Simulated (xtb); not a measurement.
# C3H10AsB (SMILES [BH3-][AsH2+]CC=C) at GFN-FF

What is the energy change on altering one bond length of C3H10AsB at GFN-FF? 

The calculation is run with xtb 6.7.1.

10 further runs of the same task are left out: 10 set aside as unsound or not needed.

**1. The molecule**

C3H10AsB has 15 atoms, charge 0, and is taken as a singlet. As SMILES, `[BH3-][AsH2+]CC=C`. Geometry: a GFN2-xTB relaxation, a rough one for these elements and not checked as a minimum. This is one conformer, not always the lowest.

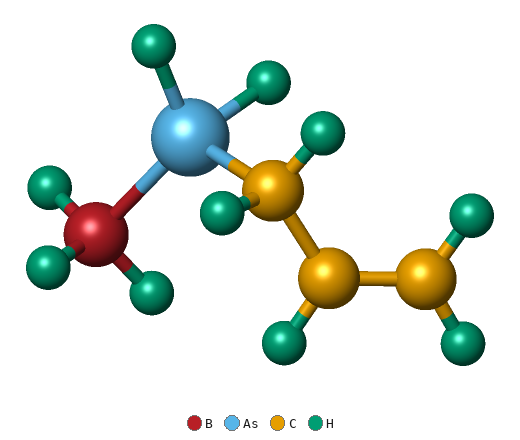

The structure, seen from a chosen angle (boron red, arsenic blue, carbon amber, hydrogen teal).

**2. Energy and gradient at GFN-FF**

File coord:

```
$coord angs
    -1.2319800     1.4189800     1.5765400  B
     0.6150900     0.7403000     0.9858700  As
     0.6851900    -1.0076200     0.0600400  C
    -0.2496400    -0.9710500    -1.0992800  C
     0.1310700    -0.9363000    -2.3640400  C
    -1.0553700     2.4309400     2.1723000  H
    -1.8071700     1.5534300     0.5405700  H
    -1.6469700     0.5209900     2.2443900  H
     1.7269300     0.5093400     1.9572200  H
     1.4711600     1.5273300     0.0556000  H
     1.7070900    -1.2264500    -0.2570400  H
     0.3629200    -1.7636400     0.7860000  H
    -1.3027400    -0.9386500    -0.8417000  H
     1.1727300    -0.9681900    -2.6443000  H
    -0.5783000    -0.8894000    -3.1721700  H
$end
```

Run with:

```
$ xtb coord --gff --grad --chrg 0 | tee run.log
```

What it wrote, cut to the lines that bear on the results:

```text
* xtb version 6.7.1
[...]
         ::                     SUMMARY                     ::
         :::::::::::::::::::::::::::::::::::::::::::::::::::::
         :: total energy              -1.873668925673 Eh    ::
         :: gradient norm              0.031160539324 Eh/a0 ::
         ::.................................................::
         :: bond energy               -1.962897482196 Eh    ::
         :: angle energy               0.006502904871 Eh    ::
         :: torsion energy             0.001221489455 Eh    ::
         :: repulsion energy           0.094262157663 Eh    ::
         :: electrostat energy        -0.004862330797 Eh    ::
         :: dispersion energy         -0.007764293569 Eh    ::
         :: HB energy                 -0.000000088451 Eh    ::
         :: XB energy                  0.000000000000 Eh    ::
         :: bonded atm energy         -0.000131282650 Eh    ::
         :: external energy            0.000000000000 Eh    ::
         :: add. restraining           0.000000000000 Eh    ::
         :: total charge               0.000000000000 e     ::
[...]
molecular dipole:
                 x           y           z       tot (Debye)
 q only:        0.021       0.038       0.060       0.188
           -------------------------------------------------
          | TOTAL ENERGY               -1.873668925673 Eh   |
          | GRADIENT NORM               0.031160539324 Eh/α |
           -------------------------------------------------
########################################################################
[WARNING] Runtime exception occurred
-1- gfnff_setup: Could not read topology file.
########################################################################
[...]
```

Standard error:

```text
normal termination of xtb
```

Run time: 0.03 s. Hardware: 1 thread of Intel Xeon Platinum 8259CL at 2.50GHz (Skylake/Cascade Lake), shared host.

**3. The distorted shape at the same level**

File coord:

```
$coord
     -2.813380790642      2.235343804737      3.506566348225  b
      0.677075642371      0.952824478476      2.390361818192  as
      0.809545443707     -2.350265609280      0.640796680230  c
     -0.957027229377     -2.281158324902     -1.550000610571  c
     -0.237589596471     -2.215490342072     -3.940050623953  c
     -2.479636259772      4.147671053813      4.632389584232  h
     -3.900332360265      2.489417482193      1.548866774896  h
     -3.597598235100      0.538388642084      4.768619940556  h
      2.778148736774      0.516373332732      4.225947289347  h
      2.780089485504      2.886235401925      0.105068772529  h
      2.740656570462     -2.763794377132      0.041602320634  h
      0.200543405524     -3.778936354020      2.012662257663  h
     -2.947097811220     -2.219931198465     -1.063244955390  h
      1.730862518507     -2.275753708186     -4.469665267640  h
     -1.578104617497     -2.126862186827     -5.467194997047  h
$end
```

Run with:

```
$ xtb coord --gff --chrg 0 --grad > run.log
```

What it wrote, cut to the lines that bear on the results:

```text
* xtb version 6.7.1
[...]
         ::                     SUMMARY                     ::
         :::::::::::::::::::::::::::::::::::::::::::::::::::::
         :: total energy              -1.840317106042 Eh    ::
         :: gradient norm              0.104435192191 Eh/a0 ::
         ::.................................................::
         :: bond energy               -1.924042224185 Eh    ::
         :: angle energy               0.005751560787 Eh    ::
         :: torsion energy             0.001183142171 Eh    ::
         :: repulsion energy           0.089699572233 Eh    ::
         :: electrostat energy        -0.004980006233 Eh    ::
         :: dispersion energy         -0.007814355988 Eh    ::
         :: HB energy                 -0.000000089702 Eh    ::
         :: XB energy                  0.000000000000 Eh    ::
         :: bonded atm energy         -0.000114705126 Eh    ::
         :: external energy            0.000000000000 Eh    ::
         :: add. restraining           0.000000000000 Eh    ::
         :: total charge               0.000000000000 e     ::
[...]
molecular dipole:
                 x           y           z       tot (Debye)
 q only:        0.022       0.041       0.062       0.198
           -------------------------------------------------
          | TOTAL ENERGY               -1.840317106042 Eh   |
          | GRADIENT NORM               0.104435192191 Eh/α |
           -------------------------------------------------
########################################################################
[WARNING] Runtime exception occurred
-1- gfnff_setup: Could not read topology file.
########################################################################
[...]
```

Standard error:

```text
normal termination of xtb
```

Wall time 0.031 s (1 thread of Intel Xeon Platinum 8259CL at 2.50GHz (Skylake/Cascade Lake), shared host).

**4. Summary of results**

At GFN-FF:

```
                                                           quantity          value
                        first shape: steric energy (arbitrary zero)    -1.87367 Eh
                   first shape: dipole moment (from atomic charges)         0.19 D
                                     first shape: dispersion energy  -20.39 kJ/mol
                              first shape: largest force on an atom     0.921 eV/Å
                    distorted shape: steric energy (arbitrary zero)    -1.84032 Eh
               distorted shape: dipole moment (from atomic charges)         0.20 D
                                 distorted shape: dispersion energy  -20.52 kJ/mol
                          distorted shape: largest force on an atom     3.863 eV/Å
energy change with the As2–H10 bond stretched from 1.489 to 1.936 Å       0.908 eV
```

With the As2–H10 bond stretched from 1.489 to 1.936 Å the energy rises by 0.91 eV (87.6 kJ/mol). The first shape isn't relaxed at this level, so the change isn't measured from a minimum. The largest force (first shape) is 0.92 eV/Å: the shape isn't a stationary point for this species at this level.
